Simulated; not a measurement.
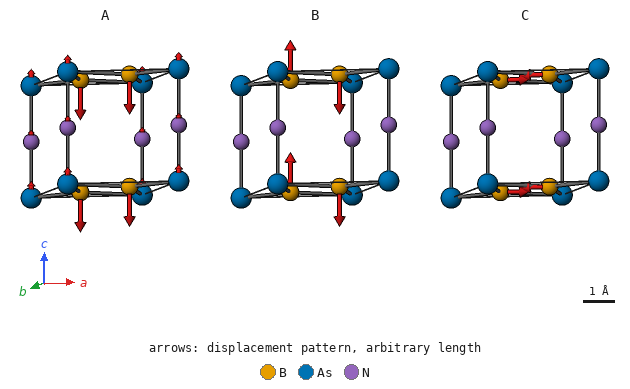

Modes of crystalline B2AsN (a generated structure), space group P6/mmm (No. 191), at the zone centre (one member of each degenerate set). The red arrows give the relative displacements of the atoms. The picture is a ball-and-stick view of the cell of the calculation, seen from a free direction.

Computed with DFT LDA, scalar-relativistic, plane waves, PAW.

The frequencies depend somewhat on the k-mesh and the smearing.

Question: Give the symmetry species and the selection rules of each.

Answer: A is A₂u, infrared-active by symmetry (266i cm⁻¹). B is B₁g, silent by symmetry (neither infrared- nor Raman-active) (116 cm⁻¹). C is E₂g, Raman-active by symmetry (203i cm⁻¹). The crystal has a centre of inversion, so no mode is both. In a metal the free carriers screen the infrared response.

Time and hardware: the LDA phonon run behind this took 2.4 min of wall time on one thread (processor not recorded). The program was a development build.
